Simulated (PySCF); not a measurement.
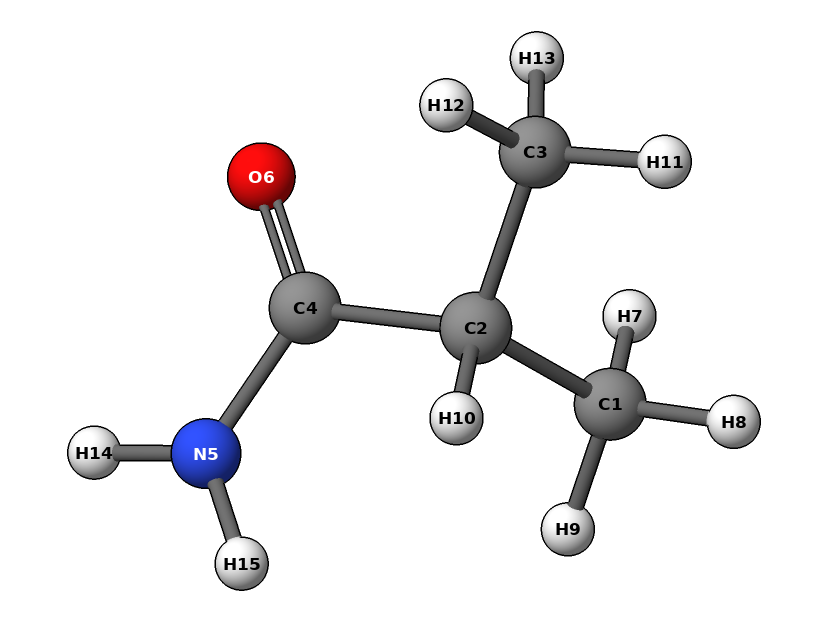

The questions are on ESP-fitted charges. The geometry was computed by an optimisation with GFN2-xTB. No frequency run is at hand to confirm it as a minimum. Level of theory: PBE0/pcSseg-1, gas phase (PySCF 2.14.0).

**Which atom carries the highest charge (most positive or least negative)?**

C4 (0.67 e).

**And the lowest?**

N5 (−0.99 e).

List the ESP-fitted charges.

```
atom  value (e)
  C1      −0.45
  C2       0.30
  C3      −0.54
  C4       0.67
  N5      −0.99
  O6      −0.55
  H7       0.13
  H8       0.12
  H9       0.10
 H10      −0.02
 H11       0.14
 H12       0.12
 H13       0.14
 H14       0.43
 H15       0.40
```

The PBE0/pcSseg-1 NMR shielding run behind this (15 atoms in its input) took 15 s of wall time on one thread of Intel Xeon at 2.3 GHz, with a peak memory of 0.77 GiB. The host was shared, so the time is rough.
